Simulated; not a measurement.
# BP: a short molecular-dynamics run

A trajectory of BP, a defect cell with 4 atoms that was not relaxed first: 40 steps of 1 fs at constant energy, with velocities drawn for 300 K.

Method: DFT PBE, plane waves, PAW, scalar-relativistic, no spin polarisation.

### Step 1. The structure to begin with

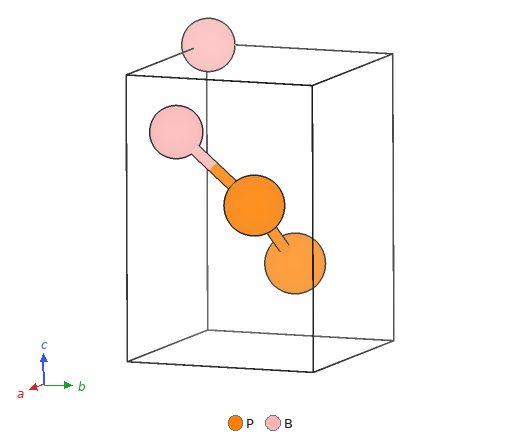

Start, viewed slightly off an axis; phosphorus orange, boron pink. Each atom of the cell is drawn once.

Structure file:

```xyz
4
Lattice="-2.3069 0.0158 2.3376 2.2905 0.0263 2.3212 0.0105 4.6686 0.0421" Properties=species:S:1:pos:R:3 pbc="T T T"
P     1.0124    1.1165    1.1897
B    -1.0479    3.4142    1.2792
B    -0.0118    4.5691    0.0831
P    -0.1245    2.3161    2.3187
```

### Step 2. Molecular dynamics

The input, input.yaml:

```yaml
crystal:
  lattice:
    - [-2.306869, 0.015828, 2.337561]
    - [2.290531, 0.026309, 2.321223]
    - [0.010481, 4.668566, 0.042137]
  atoms:
    - { symbol: P, position: [0.033418, 0.474575, 0.236364] }
    - { symbol: B, position: [0.495829, 0.038518, 0.729409] }
    - { symbol: B, position: [0.013734, 0.00421, 0.978617] }
    - { symbol: P, position: [0.5196, 0.46672, 0.491716] }
kpoints:
  mp_grid: { grid: [4, 4, 3] }
magnetization:
  spin_polarized: false
scf:
  occupations: { method: cold, width: 0.15 }
hamiltonian:
  pseudopotentials: { kind: paw }
  xc: pbe
basis:
  ecutwfc: 420
md:
  timestep: 1.0
  n_steps: 40
  ensemble: nve
  temperature: 300.0
  initial_velocities: maxwell_boltzmann
  seed: 340510
```

On the command line:

```
dft run input.yaml --threads 2 --pin off --max-ram 2560MiB --backend cpu --events-out ev --progress --plain --runs-dir out
```

Log:

```text
Warning: md: disabling space-group detection — thermal motion breaks the input geometry's symmetry, so no spatial operation reduces the k-mesh or symmetrises the density; time reversal is kept, so that k and −k are solved as one point where they differ and the mesh holds both, and exact exchange and, on two spinor components, a DFT+U term hold to it where the run has them: on two components no moment then forms, and a state that bears one, which a typed moment (crystal.atoms[].spin; refused beside efield: under a hybrid functional) reaches, can lie lower, under hf by electronvolts; crystal.symmetry.detect: false (a key that needs symmetry detection or time reversal refuses this as the deck is read) with time_reversal: false beside it drops time reversal too
Warning: RAYON_NUM_THREADS=2 ignored (pool sized by the plan → 2); use --threads N
Engine: dft, aarch64-unknown-linux-gnu
Pseudopotentials: kind: paw
Pseudopotential: P, paw, valence charge 5, recommended cutoff 420 eV (normal), P.paw
Pseudopotential: B, paw, valence charge 3, recommended cutoff 420 eV (normal), B.paw
Functional definition: PBE
  parameter kappa = 0.804
  parameter beta = 0.06672455060314922
  exchange = pbe_x(kappa = kappa, mu = beta*pi^2/3)
  correlation = pbe_c(beta = beta)
Crystal: 4 atoms, lattice volume = 49.991 Å³
Basis set: ecut = 420 eV, 997 PW (Γ), exchange–correlation on 48×48×64 points (8 copies of the dense FFT grid, shifted against one another)
Bands: 12, of which v1, the nominal top of the filled ones, is band 8 counted from 1 (7 counted from 0)
Symmetry: 1 space group operations
k-points: 26 of 48 (time reversal used)
Non-local potential: P, projectors of the file, l = 0: 2, l = 1: 2, l = 2: 2
Non-local potential: B, projectors of the file, l = 0: 2, l = 1: 2, l = 2: 1
PAW form: soft (Blöchl's): semilocal exchange-correlation on the pseudo side does not see the compensation charge
PAW one-centre angular grid: P, 110 points (default); XC on 64 Gauss nodes
PAW one-centre angular grid: B, 110 points (default); XC on 64 Gauss nodes
Initial density: superposition of atomic densities (neutral atoms: chi_scale 0, normalization atom), corrected by the library's trained network
Initial wavefunctions: pseudopotential atomic-orbital guess
Functional: x = pbe(κ = 0.804, μ = 0.2195149727645171), c = pbe(β = 0.06672455060314922)
SCF iter   1: F=—  HF=-1821.819471 eV  |F-HF|=—  |Δ(HF+E_count)|=         —  Δρ=6.67e-3  dr2=4.70e-2  ethr=1.77e-3  ⟨swp⟩=7.2  Hψ=2493  notcnv=0
preconditioner: auto → none  [insulator: Δε(μ)=0.175 eV  Ē_g=10.103 eV  σ=0.150 eV  W_gap=0.68  n_scr=6 (ndim 8)  ℏωp=21.0 eV  f_vac=0.000  D(μ)=0.64/eV (n_scr^D=2)  ε∞_Penn≈5.3]
SCF iter   2: F=—  HF=-1821.819551 eV  |F-HF|=—  |Δ(HF+E_count)|=   8.01e-5  S|Δr|=    0.00e0  Δρ=5.59e-3  dr2=5.01e-2  ethr=2.94e-4  ⟨swp⟩=2.6  Hψ=688  notcnv=0
SCF iter   3: F=—  HF=-1821.809746 eV  |F-HF|=—  |Δ(HF+E_count)|=   9.80e-3  S|Δr|=    0.00e0  Δρ=1.82e-3  dr2=9.92e-4  ethr=2.94e-4  ⟨swp⟩=2.3  Hψ=414  notcnv=0
SCF iter   4: F=—  HF=-1821.810109 eV  |F-HF|=—  |Δ(HF+E_count)|=   3.63e-4  S|Δr|=    0.00e0  Δρ=4.62e-4  dr2=3.16e-4  ethr=6.20e-6  ⟨swp⟩=3.0  Hψ=611  notcnv=0
SCF iter   5: F=—  HF=-1821.810050 eV  |F-HF|=—  |Δ(HF+E_count)|=   5.89e-5  S|Δr|=    0.00e0  Δρ=1.61e-4  dr2=3.41e-5  ethr=1.98e-6  ⟨swp⟩=1.5  Hψ=348  notcnv=0
SCF iter   6: F=—  HF=-1821.810052 eV  |F-HF|=—  |Δ(HF+E_count)|=   1.58e-6  S|Δr|=    0.00e0  Δρ=2.10e-5  dr2=3.62e-7  ethr=2.13e-7  ⟨swp⟩=2.4  Hψ=430  notcnv=0
SCF iter   7: F=—  HF=-1821.810052 eV  |F-HF|=—  |Δ(HF+E_count)|=   7.11e-7  S|Δr|=    0.00e0  Δρ=8.67e-6  dr2=8.54e-8  ethr=2.26e-9  ⟨swp⟩=2.7  Hψ=566  notcnv=0
SCF iter   8: F=—  HF=-1821.810052 eV  |F-HF|=—  |Δ(HF+E_count)|=   1.25e-8  S|Δr|=    0.00e0  Δρ=2.77e-6  dr2=8.74e-9  ethr=5.34e-10  ⟨swp⟩=2.7  Hψ=462  notcnv=0
SCF iter   9: F=-1821.810052 eV  HF=-1821.810052 eV  |F-HF|=3.10e-10  |Δ(HF+E_count)|=   1.44e-9  S|Δr|=    0.00e0  Δρ=6.15e-7  dr2=4.06e-10  ethr=2.50e-11  ⟨swp⟩=5.3  Hψ=1172  notcnv=0
SCF 1 converged in 9 iterations: F = -1821.810052 eV  dr2 = 4.06e-10
md step     0: t =     0.00 fs  T =   300.0 K  F+E_penalty+E_count = -1821.81005238 eV  E_kin = 0.116334 eV  conserved = -1821.69371838 eV  (9 SCF iters)
[... 11 lines left out ...]
md step     1: t =     1.00 fs  T =   454.5 K  F+E_penalty+E_count = -1821.87033381 eV  E_kin = 0.176244 eV  conserved = -1821.69408990 eV  (6 SCF iters)
[... 10 lines left out ...]
md step     2: t =     2.00 fs  T =   695.2 K  F+E_penalty+E_count = -1821.96415883 eV  E_kin = 0.269592 eV  conserved = -1821.69456643 eV  (7 SCF iters)
[... 1 line left out ...]
md step     3: t =     3.00 fs  T =  1002.6 K  F+E_penalty+E_count = -1822.08387006 eV  E_kin = 0.388801 eV  conserved = -1821.69506868 eV  (7 SCF iters)
md step     4: t =     4.00 fs  T =  1355.8 K  F+E_penalty+E_count = -1822.22126702 eV  E_kin = 0.525738 eV  conserved = -1821.69552865 eV  (7 SCF iters)
md step     5: t =     5.00 fs  T =  1734.8 K  F+E_penalty+E_count = -1822.36864780 eV  E_kin = 0.672738 eV  conserved = -1821.69591023 eV  (4 SCF iters)
md step     6: t =     6.00 fs  T =  2122.8 K  F+E_penalty+E_count = -1822.51940045 eV  E_kin = 0.823183 eV  conserved = -1821.69621705 eV  (4 SCF iters)
md step     7: t =     7.00 fs  T =  2505.4 K  F+E_penalty+E_count = -1822.66803218 eV  E_kin = 0.971547 eV  conserved = -1821.69648539 eV  (4 SCF iters)
md step     8: t =     8.00 fs  T =  2869.1 K  F+E_penalty+E_count = -1822.80948035 eV  E_kin = 1.112574 eV  conserved = -1821.69690633 eV  (5 SCF iters)
md step     9: t =     9.00 fs  T =  3197.0 K  F+E_penalty+E_count = -1822.93711484 eV  E_kin = 1.239725 eV  conserved = -1821.69738951 eV  (5 SCF iters)
md step    10: t =    10.00 fs  T =  3472.8 K  F+E_penalty+E_count = -1823.04422116 eV  E_kin = 1.346664 eV  conserved = -1821.69755685 eV  (8 SCF iters)
md step    11: t =    11.00 fs  T =  3689.9 K  F+E_penalty+E_count = -1823.12824697 eV  E_kin = 1.430875 eV  conserved = -1821.69737181 eV  (6 SCF iters)
md step    12: t =    12.00 fs  T =  3845.7 K  F+E_penalty+E_count = -1823.18914375 eV  E_kin = 1.491281 eV  conserved = -1821.69786261 eV  (6 SCF iters)
md step    13: t =    13.00 fs  T =  3931.3 K  F+E_penalty+E_count = -1823.22243400 eV  E_kin = 1.524476 eV  conserved = -1821.69795813 eV  (6 SCF iters)
md step    14: t =    14.00 fs  T =  3941.2 K  F+E_penalty+E_count = -1823.22613954 eV  E_kin = 1.528335 eV  conserved = -1821.69780503 eV  (5 SCF iters)
md step    15: t =    15.00 fs  T =  3878.4 K  F+E_penalty+E_count = -1823.20158644 eV  E_kin = 1.503948 eV  conserved = -1821.69763814 eV  (5 SCF iters)
md step    16: t =    16.00 fs  T =  3748.6 K  F+E_penalty+E_count = -1823.15105391 eV  E_kin = 1.453638 eV  conserved = -1821.69741553 eV  (5 SCF iters)
md step    17: t =    17.00 fs  T =  3559.5 K  F+E_penalty+E_count = -1823.07752650 eV  E_kin = 1.380302 eV  conserved = -1821.69722404 eV  (5 SCF iters)
md step    18: t =    18.00 fs  T =  3318.8 K  F+E_penalty+E_count = -1822.98397703 eV  E_kin = 1.286977 eV  conserved = -1821.69699984 eV  (4 SCF iters)
md step    19: t =    19.00 fs  T =  3036.0 K  F+E_penalty+E_count = -1822.87398379 eV  E_kin = 1.177293 eV  conserved = -1821.69669069 eV  (4 SCF iters)
md step    20: t =    20.00 fs  T =  2723.2 K  F+E_penalty+E_count = -1822.75227169 eV  E_kin = 1.055987 eV  conserved = -1821.69628469 eV  (6 SCF iters)
md step    21: t =    21.00 fs  T =  2395.4 K  F+E_penalty+E_count = -1822.62474242 eV  E_kin = 0.928876 eV  conserved = -1821.69586592 eV  (5 SCF iters)
md step    22: t =    22.00 fs  T =  2068.2 K  F+E_penalty+E_count = -1822.49753914 eV  E_kin = 0.802002 eV  conserved = -1821.69553696 eV  (4 SCF iters)
md step    23: t =    23.00 fs  T =  1754.5 K  F+E_penalty+E_count = -1822.37574700 eV  E_kin = 0.680378 eV  conserved = -1821.69536935 eV  (5 SCF iters)
md step    24: t =    24.00 fs  T =  1465.4 K  F+E_penalty+E_count = -1822.26319087 eV  E_kin = 0.568250 eV  conserved = -1821.69494110 eV  (5 SCF iters)
md step    25: t =    25.00 fs  T =  1213.6 K  F+E_penalty+E_count = -1822.16524431 eV  E_kin = 0.470621 eV  conserved = -1821.69462370 eV  (5 SCF iters)
md step    26: t =    26.00 fs  T =  1011.2 K  F+E_penalty+E_count = -1822.08664555 eV  E_kin = 0.392138 eV  conserved = -1821.69450785 eV  (5 SCF iters)
md step    27: t =    27.00 fs  T =   864.6 K  F+E_penalty+E_count = -1822.02970470 eV  E_kin = 0.335267 eV  conserved = -1821.69443797 eV  (5 SCF iters)
md step    28: t =    28.00 fs  T =   777.4 K  F+E_penalty+E_count = -1821.99580092 eV  E_kin = 0.301458 eV  conserved = -1821.69434328 eV  (5 SCF iters)
md step    29: t =    29.00 fs  T =   752.4 K  F+E_penalty+E_count = -1821.98609726 eV  E_kin = 0.291752 eV  conserved = -1821.69434562 eV  (6 SCF iters)
md step    30: t =    30.00 fs  T =   789.3 K  F+E_penalty+E_count = -1822.00050794 eV  E_kin = 0.306086 eV  conserved = -1821.69442233 eV  (6 SCF iters)
md step    31: t =    31.00 fs  T =   885.2 K  F+E_penalty+E_count = -1822.03782314 eV  E_kin = 0.343250 eV  conserved = -1821.69457298 eV  (4 SCF iters)
md step    32: t =    32.00 fs  T =  1033.9 K  F+E_penalty+E_count = -1822.09573123 eV  E_kin = 0.400931 eV  conserved = -1821.69480035 eV  (4 SCF iters)
md step    33: t =    33.00 fs  T =  1226.6 K  F+E_penalty+E_count = -1822.17076771 eV  E_kin = 0.475656 eV  conserved = -1821.69511201 eV  (3 SCF iters)
md step    34: t =    34.00 fs  T =  1451.1 K  F+E_penalty+E_count = -1822.25823052 eV  E_kin = 0.562718 eV  conserved = -1821.69551227 eV  (3 SCF iters)
md step    35: t =    35.00 fs  T =  1692.1 K  F+E_penalty+E_count = -1822.35215690 eV  E_kin = 0.656164 eV  conserved = -1821.69599314 eV  (3 SCF iters)
md step    36: t =    36.00 fs  T =  1931.4 K  F+E_penalty+E_count = -1822.44547794 eV  E_kin = 0.748950 eV  conserved = -1821.69652802 eV  (3 SCF iters)
md step    37: t =    37.00 fs  T =  2149.1 K  F+E_penalty+E_count = -1822.53044374 eV  E_kin = 0.833371 eV  conserved = -1821.69707301 eV  (3 SCF iters)
md step    38: t =    38.00 fs  T =  2325.3 K  F+E_penalty+E_count = -1822.59929968 eV  E_kin = 0.901724 eV  conserved = -1821.69757579 eV  (3 SCF iters)
md step    39: t =    39.00 fs  T =  2442.4 K  F+E_penalty+E_count = -1822.64510646 eV  E_kin = 0.947128 eV  conserved = -1821.69797821 eV  (3 SCF iters)
[... 9 lines left out ...]
md step    40: t =    40.00 fs  T =  2487.1 K  F+E_penalty+E_count = -1822.66267415 eV  E_kin = 0.964462 eV  conserved = -1821.69821180 eV  (6 SCF iters)
SCF converged after 6 iterations
Stability not checked: this state was not tested for a lower state beside it, because cold or Methfessel-Paxton smearing, or corrected tetrahedra, fill the levels in a way that the test cannot read (fill_not_monotonic; see scf.lower_state_search)
Free energy (F): -1822.662674 eV
Harris-Foulkes:  -1822.662674 eV  (|F-HF|=1.50e-9)
Internal energy: -1822.660103 eV  (E = F + TS)
E sigma→0 (E₀):  -1822.661817 eV
Entropy (-TS):   -0.002571 eV (-0.643 meV/atom)
Fermi energy:    8.888925 eV
Step filling:    the computed levels leave a gap of 0.0370 eV = 0.2 smearing widths at the electron count; against every level under it full and every level over it empty, smearing changes F+E_penalty+E_count by -2.443 meV and its σ→0 estimate by -1.586 meV
--- Per-component energies (eV) ---
  E_band       = 34.804190
  E_kinetic    = 236.965470
  E_local      = -150.036201  (includes V_loc(G=0)·N_el)
  E_nonlocal   = 89.939257
  E_hartree    = 37.753343
  E_xc         = -186.837317
  E_vxc        = -197.340522  (∫ρ·V_xc dr)
  E_paw        = -1295.668921  (= ΣΔE_a)
  E_vpaw       = -20.230543  (= ΣTr[D̂ρ^β])
  E_aug_tail   = 0.000000  (compensation charges beyond the density's cutoff)
  E_ewald      = -554.775735
  E_smearing   = -0.002571  (= −TS)
  E_closure    = -0.000000  (closes the sum)
  Σ components = -1822.662674   (vs F -1822.662674, Δ=0.00e0)
--- Forces (eV/Å), atoms counted from 1 ---
  atom   1  P     -0.17095986     3.82598542     0.42800313
  atom   2  B     -0.73460120    -0.11456433    -0.75164280
  atom   3  B      0.53205538    -0.62550370    -0.07618760
  atom   4  P      0.37349618    -3.08589736     0.39981552
  max |Σ_I F_I| component: 2.00e-5 eV/Å
--- MD trajectory: 40 steps, t = 0.0 → 40.0 fs ---
  final state: T = 2487.1 K   F+E_penalty+E_count = -1822.66267415 eV   E_kin = 0.964462 eV
  conserved energy: peak-to-peak 4.493e-3 eV (1.123e-3 eV/atom) over 40.0 fs
```

Run time: 19 s. Hardware: 2 threads of an Arm CPU, shared host; peak memory 0.31 GiB.

### Step 3. What the atoms did

One step in 3; energies are changes from step 0; msd is the mean square displacement from the start, the centre of mass held:

| time (fs) | T (K) | potential energy change (meV/atom) | total energy change (meV/atom) | msd B (Å²) | msd P (Å²) |
| --- | --- | --- | --- | --- | --- |
| 0.0 | 300 | 0.0 | 0.00 | 0.000 | 0.000 |
| 3.0 | 1003 | -68.5 | -0.34 | 0.001 | 0.000 |
| 6.0 | 2123 | -177.3 | -0.62 | 0.007 | 0.002 |
| 9.0 | 3197 | -281.8 | -0.92 | 0.022 | 0.006 |
| 12.0 | 3846 | -344.8 | -1.04 | 0.048 | 0.015 |
| 15.0 | 3878 | -347.9 | -0.98 | 0.083 | 0.029 |
| 18.0 | 3319 | -293.5 | -0.82 | 0.120 | 0.049 |
| 21.0 | 2395 | -203.7 | -0.54 | 0.153 | 0.072 |
| 24.0 | 1465 | -113.3 | -0.31 | 0.173 | 0.096 |
| 27.0 | 865 | -54.9 | -0.18 | 0.177 | 0.116 |
| 30.0 | 789 | -47.6 | -0.18 | 0.164 | 0.130 |
| 33.0 | 1227 | -90.2 | -0.35 | 0.136 | 0.136 |
| 36.0 | 1931 | -158.9 | -0.70 | 0.101 | 0.135 |
| 39.0 | 2442 | -208.8 | -1.06 | 0.069 | 0.127 |
| 40.0 | 2487 | -213.2 | -1.12 | 0.060 | 0.123 |

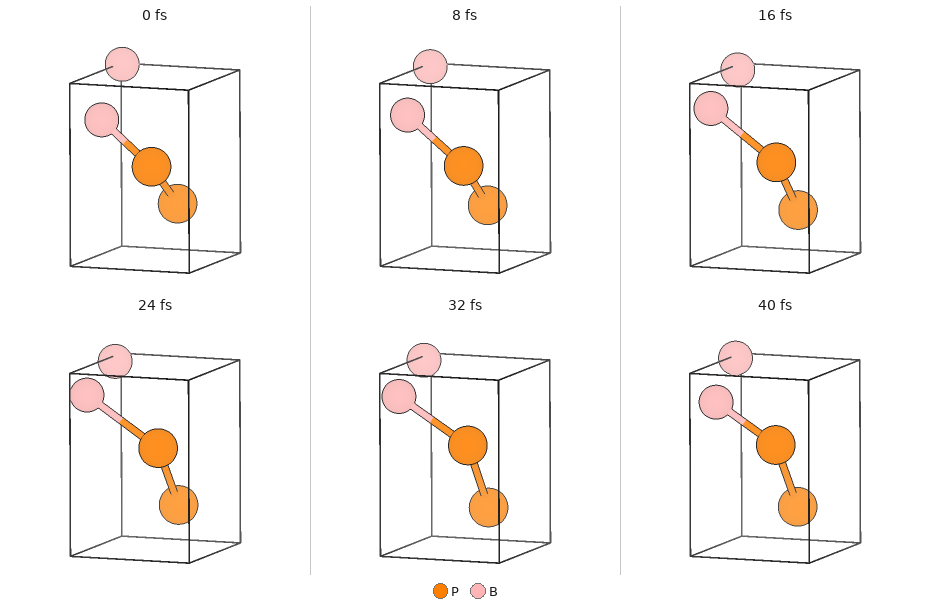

Six frames of the run, seen slightly off an axis. Each atom of the cell is drawn once. Atoms are followed across the cell's faces. Sticks are the contacts of the first frame, kept unless stretched by 40 %.

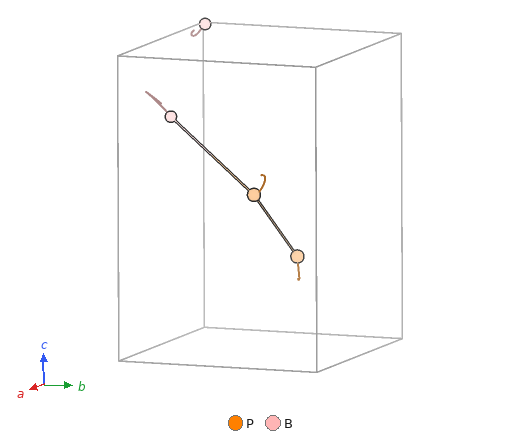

The track of every atom over the whole run, drawn from its starting place (pale balls).

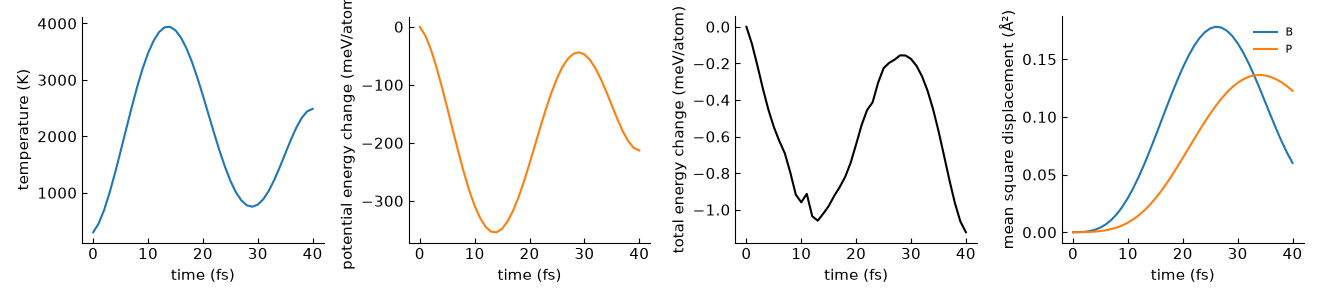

Traces against time; each panel has its own scale.

### Step 4. Frames from the trajectory

Positions (Å) and forces (eV/Å):

```xyz
4
Lattice="-2.307 0.016 2.338 2.291 0.026 2.321 0.010 4.669 0.042" Properties=species:S:1:pos:R:3:forces:R:3 pbc="T T T" time_fs=5.0 T=1735 dE=-0.5586
P     1.019    1.099    1.169    0.714   -5.064    0.235
B    -1.095    3.477    1.264   -1.699    1.841   -1.351
B    -0.040    4.538    0.076   -0.226   -0.854   -0.291
P    -0.105    2.323    2.348    1.211    4.077    1.407
4
Lattice="-2.307 0.016 2.338 2.291 0.026 2.321 0.010 4.669 0.042" Properties=species:S:1:pos:R:3:forces:R:3 pbc="T T T" time_fs=10.0 T=3473 dE=-1.2342
P     1.032    1.042    1.149    0.043   -3.268    0.527
B    -1.180    3.580    1.218   -0.459    0.040    0.035
B    -0.074    4.488    0.062   -0.020   -0.197   -0.364
P    -0.076    2.361    2.388    0.437    3.425   -0.199
4
Lattice="-2.307 0.016 2.338 2.291 0.026 2.321 0.010 4.669 0.042" Properties=species:S:1:pos:R:3:forces:R:3 pbc="T T T" time_fs=15.0 T=3878 dE=-1.3915
P     1.045    0.960    1.134   -0.155   -0.646    0.749
B    -1.275    3.686    1.173    0.709   -1.330    0.989
B    -0.108    4.434    0.040    0.011    0.773   -0.358
P    -0.044    2.425    2.427   -0.565    1.203   -1.380
4
Lattice="-2.307 0.016 2.338 2.291 0.026 2.321 0.010 4.669 0.042" Properties=species:S:1:pos:R:3:forces:R:3 pbc="T T T" time_fs=20.0 T=2723 dE=-0.9422
P     1.057    0.873    1.124   -0.355    2.017    0.472
B    -1.355    3.763    1.148    1.749   -1.937    1.237
B    -0.142    4.396    0.011    0.068    1.265    0.348
P    -0.017    2.498    2.455   -1.462   -1.345   -2.056
4
Lattice="-2.307 0.016 2.338 2.291 0.026 2.321 0.010 4.669 0.042" Properties=species:S:1:pos:R:3:forces:R:3 pbc="T T T" time_fs=25.0 T=1214 dE=-0.3552
P     1.066    0.801    1.118   -0.755    3.529   -0.080
B    -1.396    3.798    1.151    2.495   -2.209    1.358
B    -0.174    4.386   -0.010    0.327    1.370    1.177
P     0.000    2.562    2.468   -2.067   -2.690   -2.455
4
Lattice="-2.307 0.016 2.338 2.291 0.026 2.321 0.010 4.669 0.042" Properties=species:S:1:pos:R:3:forces:R:3 pbc="T T T" time_fs=30.0 T=789 dE=-0.1905
P     1.069    0.756    1.111   -1.098    4.230   -0.565
B    -1.382    3.784    1.184    2.453   -2.046    1.477
B    -0.199    4.405   -0.005    0.770    0.854    1.414
P     0.001    2.605    2.461   -2.126   -3.037   -2.326
4
Lattice="-2.307 0.016 2.338 2.291 0.026 2.321 0.010 4.669 0.042" Properties=species:S:1:pos:R:3:forces:R:3 pbc="T T T" time_fs=35.0 T=1692 dE=-0.5421
P     1.064    0.743    1.100   -0.970    4.295   -0.470
B    -1.316    3.725    1.249    1.413   -1.627    1.057
B    -0.207    4.443    0.029    1.009    0.144    0.895
P    -0.015    2.625    2.438   -1.452   -2.812   -1.482
4
Lattice="-2.307 0.016 2.338 2.291 0.026 2.321 0.010 4.669 0.042" Properties=species:S:1:pos:R:3:forces:R:3 pbc="T T T" time_fs=40.0 T=2487 dE=-0.8526
P     1.052    0.763    1.086   -0.171    3.826    0.428
B    -1.220    3.632    1.335   -0.735   -0.115   -0.752
B    -0.193    4.484    0.083    0.532   -0.626   -0.076
P    -0.041    2.623    2.403    0.373   -3.086    0.400
```

### Step 5. Summary of results

| quantity | value |
| --- | --- |
| length | 40 steps of 1 fs |
| temperature, first and last step | 300 and 2487 K |
| temperature, second half | mean 1592 K, from 752 to 2723 K |
| potential energy, second half | -126 meV/atom from the start |
| largest change of the total energy | 1.12 meV/atom |
| mean square displacement, second half | B 0.139, P 0.116 Å² |

In words: The temperature starts at 300 K and averages 1592 K in the second half, where it ranges from 752 to 2723 K; the start was no minimum (force components up to 5.4 eV/Å), and the potential energy that it sheds (126 meV/atom) turns into motion. The total energy strays from its start by at most 1.12 meV/atom, 0.6 % of the mean kinetic energy, which is good for a step of 1 fs. The farthest move is 0.53 Å, and the typical spacing of atoms 1.9 Å: no atom has changed site so far. Averages from a run of 40 fs with 4 atoms are rough. The k-mesh is coarse.
